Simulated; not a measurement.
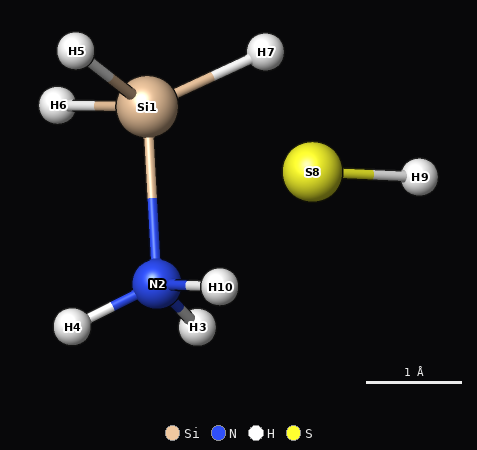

**Figure 1.** The input geometry (ball-and-stick view, seen at a tilt; atoms are numbered from 1 in the order of the input). Bond lengths as drawn: H–N 1.02 to 1.09 Å, H–S 1.34 Å, H–Si 1.46 to 1.50 Å and N–Si 1.88 Å.

**Molecular dynamics, with input and output: SiNH$_{7}$S (part 1 of 3)**

System: SiNH$_{7}$S.
Method: RKS BHLYP-D4/def2-SVP.

It belongs to a series of runs on one base structure; here: dynamics from the highest image of the converged band. Figures and captions count atoms from 1; the log counts them from 0 in places.

Input file
```yaml
crystal:
  periodic: [false, false, false]
  atoms:
    - { symbol: Si, position_ang: [0.055218, -0.027131, 0.078929] }
    - { symbol: "N", position_ang: [0.129267, -0.171618, 1.949003] }
    - { symbol: H, position_ang: [-0.779664, -0.290491, 2.386245] }
    - { symbol: H, position_ang: [0.606594, 0.601035, 2.404256] }
    - { symbol: H, position_ang: [1.3691, 0.28986, -0.485176] }
    - { symbol: H, position_ang: [-0.708601, 1.263162, 0.046128] }
    - { symbol: H, position_ang: [-0.85067, -1.015656, -0.511912] }
    - { symbol: S, position_ang: [1.509035, -2.425947, 0.799417] }
    - { symbol: H, position_ang: [0.429485, -3.225121, 0.835959] }
    - { symbol: H, position_ang: [0.711237, -1.093691, 1.99075] }
basis:
  gaussian: { orbitals: def2-SVP }
hamiltonian:
  xc: { name: BHLYP }
  dispersion: d4
md:
  timestep: 0.5
  n_steps: 200
  ensemble: nve
  temperature: 100.0
  initial_velocities: maxwell_boltzmann
  seed: 4386
```

Command:
```bash
dft run input.yaml --threads 2 --pin off --max-ram 3072MiB --backend cpu --events-out ev --progress --plain --runs-dir out
```

Log
```
Engine: dft, aarch64-unknown-linux-gnu
Functional definition: BHLYP
  parameter a = 0.5
  exchange = (1 - a)*b88_x + a*exact_x
  correlation = lyp_c
885 factors; integrals over basis functions are off by at most 4.6e-4 eV
mean field evaluation 1: about -20305.9201 eV, gradient 3.3e1 eV
mean field evaluation 2: about -20306.7301 eV, gradient 2.8e1 eV
mean field evaluation 4: about -20308.3220 eV, gradient 1.2e0 eV
mean field evaluation 8: about -20308.3456 eV, gradient 9.3e-3 eV
mean field -20308.34560391 eV, -746.3179354525 hartree, gradient 2.1e-5 eV, S^2 0.000000; 0 other end points of the search recorded, 0 dependent functions left out
the calculation of the forces begins
reference -20308.34576477 eV, -746.3179413640 hartree; 22, 22 occupied and 63, 63 virtual orbitals, 885 factors
md step     0: t =     0.00 fs  T =   100.0 K  F+E_penalty+E_count = -20308.58345961 eV  E_kin = 0.103408 eV  conserved = -20308.48005161 eV  (25 SCF iters)
these checks for a lower state are left out or cut short: starts, cluster_reference, orbital_swaps, neighbouring_geometries, increment
885 factors; integrals over basis functions are off by at most 4.6e-4 eV
mean field evaluation 16: about -20308.3230 eV, gradient 5.7e-1 eV
mean field -20308.34351603 eV, -746.3178587245 hartree, gradient 8.4e-6 eV, S^2 0.000000; 0 other end points of the search recorded, 0 dependent functions left out
the calculation of the forces begins
reference -20308.34367671 eV, -746.3178646295 hartree; 22, 22 occupied and 63, 63 virtual orbitals, 885 factors
md step     1: t =     0.50 fs  T =    98.0 K  F+E_penalty+E_count = -20308.58133491 eV  E_kin = 0.101320 eV  conserved = -20308.48001480 eV  (24 SCF iters)
[... from here on the SCF iterations and repeated set-up lines of each step are left out, up to the last step ...]
md step     2: t =     1.00 fs  T =    92.3 K  F+E_penalty+E_count = -20308.57531228 eV  E_kin = 0.095395 eV  conserved = -20308.47991740 eV  (24 SCF iters)
md step     3: t =     1.50 fs  T =    84.2 K  F+E_penalty+E_count = -20308.56690841 eV  E_kin = 0.087114 eV  conserved = -20308.47979403 eV  (24 SCF iters)
md step     4: t =     2.00 fs  T =    75.8 K  F+E_penalty+E_count = -20308.55804702 eV  E_kin = 0.078359 eV  conserved = -20308.47968800 eV  (24 SCF iters)
md step     5: t =     2.50 fs  T =    68.4 K  F+E_penalty+E_count = -20308.55038883 eV  E_kin = 0.070757 eV  conserved = -20308.47963169 eV  (23 SCF iters)
md step     6: t =     3.00 fs  T =    63.0 K  F+E_penalty+E_count = -20308.54482969 eV  E_kin = 0.065198 eV  conserved = -20308.47963195 eV  (23 SCF iters)
md step     7: t =     3.50 fs  T =    59.7 K  F+E_penalty+E_count = -20308.54139070 eV  E_kin = 0.061721 eV  conserved = -20308.47966968 eV  (24 SCF iters)
md step     8: t =     4.00 fs  T =    57.8 K  F+E_penalty+E_count = -20308.53950420 eV  E_kin = 0.059790 eV  conserved = -20308.47971391 eV  (24 SCF iters)
md step     9: t =     4.50 fs  T =    56.8 K  F+E_penalty+E_count = -20308.53848654 eV  E_kin = 0.058747 eV  conserved = -20308.47973974 eV  (24 SCF iters)
md step    10: t =     5.00 fs  T =    56.3 K  F+E_penalty+E_count = -20308.53792689 eV  E_kin = 0.058188 eV  conserved = -20308.47973913 eV  (25 SCF iters)
md step    11: t =     5.50 fs  T =    56.2 K  F+E_penalty+E_count = -20308.53782055 eV  E_kin = 0.058100 eV  conserved = -20308.47972094 eV  (24 SCF iters)
md step    12: t =     6.00 fs  T =    56.8 K  F+E_penalty+E_count = -20308.53844007 eV  E_kin = 0.058737 eV  conserved = -20308.47970337 eV  (24 SCF iters)
md step    13: t =     6.50 fs  T =    58.4 K  F+E_penalty+E_count = -20308.54005755 eV  E_kin = 0.060354 eV  conserved = -20308.47970348 eV  (24 SCF iters)
md step    14: t =     7.00 fs  T =    60.9 K  F+E_penalty+E_count = -20308.54267297 eV  E_kin = 0.062942 eV  conserved = -20308.47973071 eV  (24 SCF iters)
md step    15: t =     7.50 fs  T =    63.9 K  F+E_penalty+E_count = -20308.54586664 eV  E_kin = 0.066085 eV  conserved = -20308.47978200 eV  (25 SCF iters)
md step    16: t =     8.00 fs  T =    66.7 K  F+E_penalty+E_count = -20308.54884348 eV  E_kin = 0.069000 eV  conserved = -20308.47984333 eV  (25 SCF iters)
md step    17: t =     8.50 fs  T =    68.4 K  F+E_penalty+E_count = -20308.55066039 eV  E_kin = 0.070769 eV  conserved = -20308.47989147 eV  (24 SCF iters)
md step    18: t =     9.00 fs  T =    68.3 K  F+E_penalty+E_count = -20308.55057949 eV  E_kin = 0.070675 eV  conserved = -20308.47990447 eV  (25 SCF iters)
md step    19: t =     9.50 fs  T =    66.3 K  F+E_penalty+E_count = -20308.54841420 eV  E_kin = 0.068545 eV  conserved = -20308.47986961 eV  (24 SCF iters)
md step    20: t =    10.00 fs  T =    62.8 K  F+E_penalty+E_count = -20308.54471980 eV  E_kin = 0.064927 eV  conserved = -20308.47979292 eV  (26 SCF iters)
md step    21: t =    10.50 fs  T =    59.0 K  F+E_penalty+E_count = -20308.54069239 eV  E_kin = 0.060991 eV  conserved = -20308.47970109 eV  (25 SCF iters)
md step    22: t =    11.00 fs  T =    56.2 K  F+E_penalty+E_count = -20308.53775132 eV  E_kin = 0.058118 eV  conserved = -20308.47963283 eV  (24 SCF iters)
md step    23: t =    11.50 fs  T =    55.4 K  F+E_penalty+E_count = -20308.53694417 eV  E_kin = 0.057324 eV  conserved = -20308.47962045 eV  (23 SCF iters)
md step    24: t =    12.00 fs  T =    56.8 K  F+E_penalty+E_count = -20308.53845266 eV  E_kin = 0.058780 eV  conserved = -20308.47967266 eV  (23 SCF iters)
md step    25: t =    12.50 fs  T =    59.7 K  F+E_penalty+E_count = -20308.54146624 eV  E_kin = 0.061699 eV  conserved = -20308.47976755 eV  (23 SCF iters)
md step    26: t =    13.00 fs  T =    62.5 K  F+E_penalty+E_count = -20308.54451506 eV  E_kin = 0.064651 eV  conserved = -20308.47986402 eV  (24 SCF iters)
md step    27: t =    13.50 fs  T =    64.0 K  F+E_penalty+E_count = -20308.54609878 eV  E_kin = 0.066176 eV  conserved = -20308.47992233 eV  (24 SCF iters)
md step    28: t =    14.00 fs  T =    63.2 K  F+E_penalty+E_count = -20308.54530208 eV  E_kin = 0.065381 eV  conserved = -20308.47992143 eV  (24 SCF iters)
md step    29: t =    14.50 fs  T =    60.2 K  F+E_penalty+E_count = -20308.54212712 eV  E_kin = 0.062262 eV  conserved = -20308.47986538 eV  (24 SCF iters)
md step    30: t =    15.00 fs  T =    55.8 K  F+E_penalty+E_count = -20308.53744157 eV  E_kin = 0.057664 eV  conserved = -20308.47977731 eV  (24 SCF iters)
md step    31: t =    15.50 fs  T =    51.2 K  F+E_penalty+E_count = -20308.53262066 eV  E_kin = 0.052932 eV  conserved = -20308.47968845 eV  (24 SCF iters)
md step    32: t =    16.00 fs  T =    47.8 K  F+E_penalty+E_count = -20308.52905651 eV  E_kin = 0.049429 eV  conserved = -20308.47962764 eV  (24 SCF iters)
md step    33: t =    16.50 fs  T =    46.5 K  F+E_penalty+E_count = -20308.52771053 eV  E_kin = 0.048099 eV  conserved = -20308.47961116 eV  (24 SCF iters)
md step    34: t =    17.00 fs  T =    47.6 K  F+E_penalty+E_count = -20308.52884702 eV  E_kin = 0.049206 eV  conserved = -20308.47964085 eV  (23 SCF iters)
md step    35: t =    17.50 fs  T =    50.6 K  F+E_penalty+E_count = -20308.53200508 eV  E_kin = 0.052302 eV  conserved = -20308.47970338 eV  (23 SCF iters)
md step    36: t =    18.00 fs  T =    54.6 K  F+E_penalty+E_count = -20308.53620958 eV  E_kin = 0.056435 eV  conserved = -20308.47977479 eV  (23 SCF iters)
md step    37: t =    18.50 fs  T =    58.5 K  F+E_penalty+E_count = -20308.54034972 eV  E_kin = 0.060521 eV  conserved = -20308.47982847 eV  (24 SCF iters)
md step    38: t =    19.00 fs  T =    61.6 K  F+E_penalty+E_count = -20308.54359511 eV  E_kin = 0.063749 eV  conserved = -20308.47984583 eV  (25 SCF iters)
md step    39: t =    19.50 fs  T =    63.7 K  F+E_penalty+E_count = -20308.54568303 eV  E_kin = 0.065858 eV  conserved = -20308.47982479 eV  (25 SCF iters)
md step    40: t =    20.00 fs  T =    64.9 K  F+E_penalty+E_count = -20308.54694102 eV  E_kin = 0.067158 eV  conserved = -20308.47978312 eV  (24 SCF iters)
md step    41: t =    20.50 fs  T =    66.0 K  F+E_penalty+E_count = -20308.54801215 eV  E_kin = 0.068263 eV  conserved = -20308.47974950 eV  (24 SCF iters)
md step    42: t =    21.00 fs  T =    67.4 K  F+E_penalty+E_count = -20308.54941486 eV  E_kin = 0.069667 eV  conserved = -20308.47974793 eV  (26 SCF iters)
md step    43: t =    21.50 fs  T =    69.0 K  F+E_penalty+E_count = -20308.55117631 eV  E_kin = 0.071393 eV  conserved = -20308.47978365 eV  (23 SCF iters)
md step    44: t =    22.00 fs  T =    70.5 K  F+E_penalty+E_count = -20308.55275099 eV  E_kin = 0.072911 eV  conserved = -20308.47983996 eV  (23 SCF iters)
md step    45: t =    22.50 fs  T =    71.0 K  F+E_penalty+E_count = -20308.55327151 eV  E_kin = 0.073383 eV  conserved = -20308.47988874 eV  (23 SCF iters)
md step    46: t =    23.00 fs  T =    69.7 K  F+E_penalty+E_count = -20308.55198363 eV  E_kin = 0.072079 eV  conserved = -20308.47990438 eV  (23 SCF iters)
md step    47: t =    23.50 fs  T =    66.5 K  F+E_penalty+E_count = -20308.54864000 eV  E_kin = 0.068763 eV  conserved = -20308.47987651 eV  (24 SCF iters)
md step    48: t =    24.00 fs  T =    61.8 K  F+E_penalty+E_count = -20308.54366946 eV  E_kin = 0.063858 eV  conserved = -20308.47981158 eV  (24 SCF iters)
md step    49: t =    24.50 fs  T =    56.4 K  F+E_penalty+E_count = -20308.53807682 eV  E_kin = 0.058347 eV  conserved = -20308.47972961 eV  (23 SCF iters)
md step    50: t =    25.00 fs  T =    51.7 K  F+E_penalty+E_count = -20308.53313451 eV  E_kin = 0.053479 eV  conserved = -20308.47965549 eV  (24 SCF iters)
md step    51: t =    25.50 fs  T =    48.7 K  F+E_penalty+E_count = -20308.52999610 eV  E_kin = 0.050386 eV  conserved = -20308.47961006 eV  (24 SCF iters)
md step    52: t =    26.00 fs  T =    48.1 K  F+E_penalty+E_count = -20308.52936720 eV  E_kin = 0.049763 eV  conserved = -20308.47960432 eV  (24 SCF iters)
md step    53: t =    26.50 fs  T =    50.0 K  F+E_penalty+E_count = -20308.53133467 eV  E_kin = 0.051699 eV  conserved = -20308.47963593 eV  (24 SCF iters)
md step    54: t =    27.00 fs  T =    53.9 K  F+E_penalty+E_count = -20308.53540502 eV  E_kin = 0.055715 eV  conserved = -20308.47969026 eV  (23 SCF iters)
md step    55: t =    27.50 fs  T =    59.0 K  F+E_penalty+E_count = -20308.54073345 eV  E_kin = 0.060987 eV  conserved = -20308.47974595 eV  (24 SCF iters)
md step    56: t =    28.00 fs  T =    64.5 K  F+E_penalty+E_count = -20308.54645617 eV  E_kin = 0.066673 eV  conserved = -20308.47978346 eV  (24 SCF iters)
md step    57: t =    28.50 fs  T =    69.8 K  F+E_penalty+E_count = -20308.55198855 eV  E_kin = 0.072194 eV  conserved = -20308.47979464 eV  (23 SCF iters)
md step    58: t =    29.00 fs  T =    74.8 K  F+E_penalty+E_count = -20308.55714706 eV  E_kin = 0.077360 eV  conserved = -20308.47978747 eV  (24 SCF iters)
md step    59: t =    29.50 fs  T =    79.5 K  F+E_penalty+E_count = -20308.56202537 eV  E_kin = 0.082243 eV  conserved = -20308.47978196 eV  (24 SCF iters)
md step    60: t =    30.00 fs  T =    84.0 K  F+E_penalty+E_count = -20308.56668977 eV  E_kin = 0.086892 eV  conserved = -20308.47979792 eV  (23 SCF iters)
md step    61: t =    30.50 fs  T =    88.0 K  F+E_penalty+E_count = -20308.57088540 eV  E_kin = 0.091046 eV  conserved = -20308.47983989 eV  (24 SCF iters)
md step    62: t =    31.00 fs  T =    91.0 K  F+E_penalty+E_count = -20308.57397135 eV  E_kin = 0.094079 eV  conserved = -20308.47989193 eV  (24 SCF iters)
md step    63: t =    31.50 fs  T =    92.1 K  F+E_penalty+E_count = -20308.57516669 eV  E_kin = 0.095242 eV  conserved = -20308.47992443 eV  (24 SCF iters)
md step    64: t =    32.00 fs  T =    91.0 K  F+E_penalty+E_count = -20308.57398907 eV  E_kin = 0.094075 eV  conserved = -20308.47991445 eV  (23 SCF iters)
md step    65: t =    32.50 fs  T =    87.8 K  F+E_penalty+E_count = -20308.57061231 eV  E_kin = 0.090754 eV  conserved = -20308.47985784 eV  (25 SCF iters)
md step    66: t =    33.00 fs  T =    83.3 K  F+E_penalty+E_count = -20308.56592599 eV  E_kin = 0.086152 eV  conserved = -20308.47977350 eV  (23 SCF iters)
md step    67: t =    33.50 fs  T =    78.9 K  F+E_penalty+E_count = -20308.56124572 eV  E_kin = 0.081552 eV  conserved = -20308.47969327 eV  (23 SCF iters)
md step    68: t =    34.00 fs  T =    75.6 K  F+E_penalty+E_count = -20308.55782637 eV  E_kin = 0.078181 eV  conserved = -20308.47964581 eV  (24 SCF iters)
md step    69: t =    34.50 fs  T =    74.2 K  F+E_penalty+E_count = -20308.55641667 eV  E_kin = 0.076772 eV  conserved = -20308.47964479 eV  (23 SCF iters)
md step    70: t =    35.00 fs  T =    74.8 K  F+E_penalty+E_count = -20308.55704032 eV  E_kin = 0.077355 eV  conserved = -20308.47968571 eV  (23 SCF iters)
md step    71: t =    35.50 fs  T =    76.7 K  F+E_penalty+E_count = -20308.55905912 eV  E_kin = 0.079309 eV  conserved = -20308.47975024 eV  (23 SCF iters)
md step    72: t =    36.00 fs  T =    79.0 K  F+E_penalty+E_count = -20308.56145761 eV  E_kin = 0.081644 eV  conserved = -20308.47981339 eV  (24 SCF iters)
md step    73: t =    36.50 fs  T =    80.6 K  F+E_penalty+E_count = -20308.56323604 eV  E_kin = 0.083384 eV  conserved = -20308.47985182 eV  (24 SCF iters)
md step    74: t =    37.00 fs  T =    81.2 K  F+E_penalty+E_count = -20308.56378784 eV  E_kin = 0.083939 eV  conserved = -20308.47984918 eV  (23 SCF iters)
md step    75: t =    37.50 fs  T =    80.6 K  F+E_penalty+E_count = -20308.56315474 eV  E_kin = 0.083352 eV  conserved = -20308.47980303 eV  (23 SCF iters)
md step    76: t =    38.00 fs  T =    79.6 K  F+E_penalty+E_count = -20308.56205965 eV  E_kin = 0.082331 eV  conserved = -20308.47972835 eV  (23 SCF iters)
md step    77: t =    38.50 fs  T =    79.3 K  F+E_penalty+E_count = -20308.56166528 eV  E_kin = 0.082010 eV  conserved = -20308.47965558 eV  (24 SCF iters)
md step    78: t =    39.00 fs  T =    80.7 K  F+E_penalty+E_count = -20308.56309996 eV  E_kin = 0.083482 eV  conserved = -20308.47961843 eV  (23 SCF iters)
md step    79: t =    39.50 fs  T =    84.4 K  F+E_penalty+E_count = -20308.56692605 eV  E_kin = 0.087286 eV  conserved = -20308.47964026 eV  (23 SCF iters)
md step    80: t =    40.00 fs  T =    90.0 K  F+E_penalty+E_count = -20308.57279019 eV  E_kin = 0.093071 eV  conserved = -20308.47971931 eV  (24 SCF iters)
md step    81: t =    40.50 fs  T =    96.3 K  F+E_penalty+E_count = -20308.57945754 eV  E_kin = 0.099630 eV  conserved = -20308.47982785 eV  (23 SCF iters)
md step    82: t =    41.00 fs  T =   101.9 K  F+E_penalty+E_count = -20308.58524483 eV  E_kin = 0.105321 eV  conserved = -20308.47992360 eV  (24 SCF iters)
md step    83: t =    41.50 fs  T =   105.1 K  F+E_penalty+E_count = -20308.58867139 eV  E_kin = 0.108702 eV  conserved = -20308.47996944 eV  (24 SCF iters)
md step    84: t =    42.00 fs  T =   105.5 K  F+E_penalty+E_count = -20308.58903797 eV  E_kin = 0.109090 eV  conserved = -20308.47994769 eV  (24 SCF iters)
md step    85: t =    42.50 fs  T =   103.3 K  F+E_penalty+E_count = -20308.58669613 eV  E_kin = 0.106828 eV  conserved = -20308.47986801 eV  (24 SCF iters)
md step    86: t =    43.00 fs  T =    99.7 K  F+E_penalty+E_count = -20308.58290231 eV  E_kin = 0.103141 eV  conserved = -20308.47976164 eV  (24 SCF iters)
md step    87: t =    43.50 fs  T =    96.4 K  F+E_penalty+E_count = -20308.57932658 eV  E_kin = 0.099657 eV  conserved = -20308.47966953 eV  (25 SCF iters)
md step    88: t =    44.00 fs  T =    94.6 K  F+E_penalty+E_count = -20308.57740908 eV  E_kin = 0.097782 eV  conserved = -20308.47962701 eV  (24 SCF iters)
md step    89: t =    44.50 fs  T =    94.9 K  F+E_penalty+E_count = -20308.57781524 eV  E_kin = 0.098167 eV  conserved = -20308.47964861 eV  (24 SCF iters)
```

Time and hardware: the BHLYP-D4/def2-SVP dynamics run behind this (10 atoms in its input) took 5.1 min (wall time) on 2 threads of Arm Neoverse V2, with a peak memory of 0.16 GiB. The host was shared, so the time is rough. The program was a development build.
